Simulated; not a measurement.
**CFGeS (SMILES [F][Ge]#[C][S]) (doublet): density, localisation and related maps**

```tsv
atom	x (Å)	y (Å)	z (Å)
C	-0.1942	0.6833	-0.4623
F	0.1148	-2.0042	0.3212
Ge	0.7110	-0.9965	-1.0407
S	-0.7826	2.1200	-0.2465
```

Geometry: BLYP-D3(BJ)/def2-SVP.

All numbers below come from isolated molecule in a Gaussian basis; Kohn-Sham density functional theory, functional PBE0.

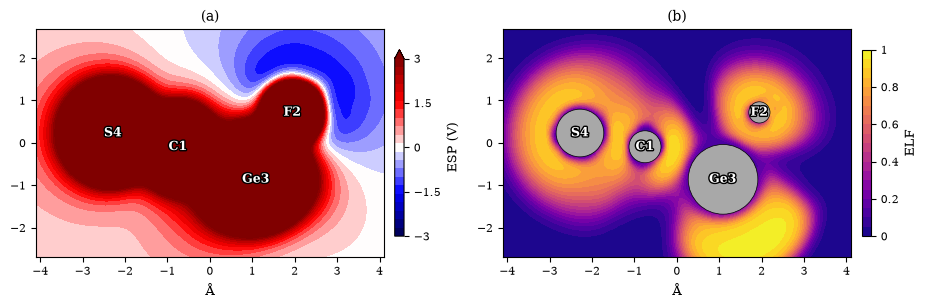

Figure 1. (a) electrostatic potential; (b) ELF on the molecular plane. Grey discs cover the atomic cores in the ELF map.

**What does the map show?**

The section cuts through C, F, Ge and S sites.
C–S (1.57 Å): the ELF peaks at about 0.85 between the atoms, as expected for localised, covalent bonding.
Ge–F (1.80 Å): the ELF peaks at about 0.80 in the valence shell of F, 0.5 Å from its nucleus, and is about 0.25 at the midpoint.
C–Ge (1.99 Å): the ELF peaks at about 0.95 in the valence shell of C, 0.7 Å from its nucleus, and is about 0.55 at the midpoint.
The ELF also peaks beside S4 and F2, away from the bonds: non-bonding electrons, paired or unpaired.
In this plane, outside the dense part of the molecule, the potential is most negative (−1.5 V) near F2.

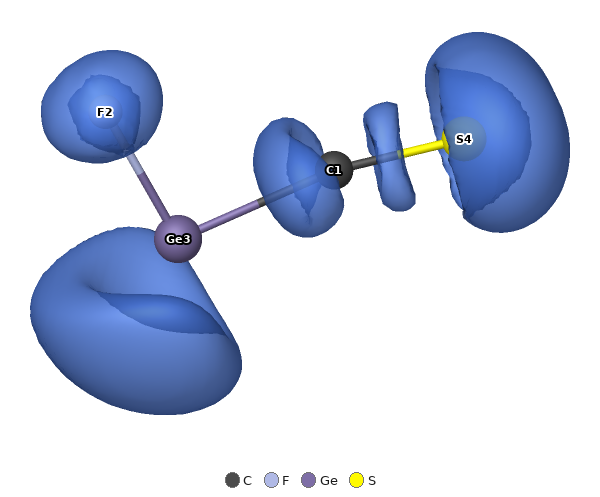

Figure 2. Isosurface of the ELF at 0.8 (blue), seen at a tilt. Only the valence region is drawn (cores and ρ < 0.01 e/Å³ removed).

**Where are the electrons localised?**

At this value the surface marks out one region between bonded C–S atoms (shared pairs), one lobe of the valence shell of C pointing towards Ge (polar bonds), one ring or bowl of non-bonding electrons around S, one lobe on Ge, pointing away from the bonds (non-bonding electrons) and one region wrapped around F (its valence shell).

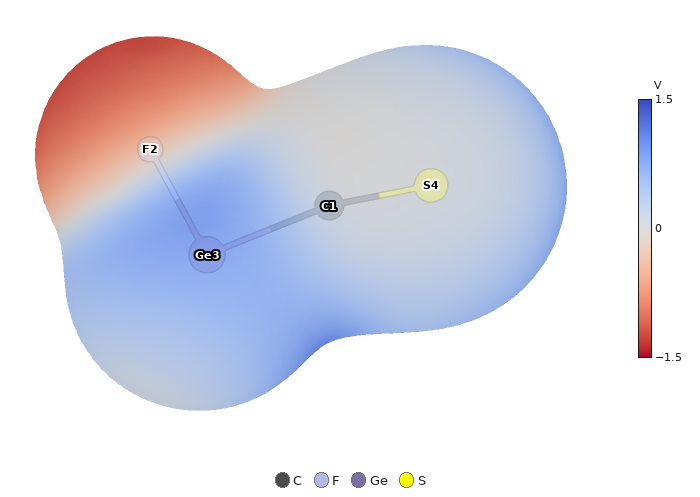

Figure 3. The electrostatic potential painted on the density surface at 0.001 e/bohr³, seen across its widest extent; the colour scale runs from red (negative) to blue (positive).

**Describe the electrostatic potential map.**

The most negative region (about −1.3 V) lies over F2, the most positive (about +1.0 V) over Ge3.

**What dipole moment does the calculation give?**

Its dipole moment is 2.32 D.

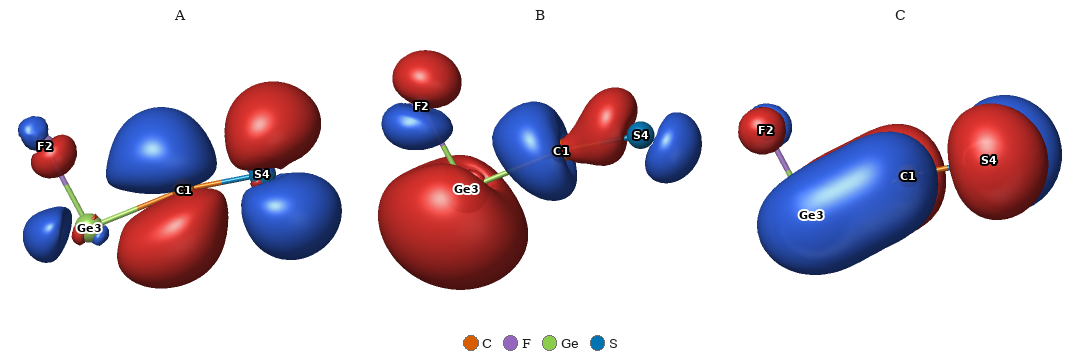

Figure 4. Three frontier orbitals at ±0.1 Å⁻³ᐟ² (blue and red are the two phases), in no order.

**Order the three orbitals by energy and name them. All are α orbitals.**

B is the HOMO−1 (α) (−8.29 eV). It lies mainly on Ge3 (about 65 %), C1 (about 15 %), F2 (about 15 %) and S4 (about 10 %); it is symmetric in the molecular plane (an in-plane orbital: σ, lone-pair or in-plane π type). C is the HOMO (α) (−6.01 eV). Its weight (Hirshfeld) is mainly on S4 (about 35 %), Ge3 (about 30 %) and C1 (about 30 %); it changes sign across the molecular plane (π type); π-bonding across C1–Ge3; π-antibonding (a node) across C1–S4. A is the LUMO (α) (−3.27 eV). Its weight (Hirshfeld) is mainly on S4 (about 40 %), C1 (about 40 %) and Ge3 (about 15 %); it is symmetric in the molecular plane (an in-plane orbital: σ, lone-pair or in-plane π type).

**What is the gap between the highest occupied and lowest empty α orbitals?**

2.74 eV between the orbital energies.

Timing: the run behind this (4 atoms in its input) needed 16 s of wall time on one thread of Arm Neoverse V2. The command was `dft run input.yaml --threads 1 --pin off --max-ram 2610MiB --events-out events.jsonl --progress --plain --runs-dir runs`. The host was shared, and the program was a development build.
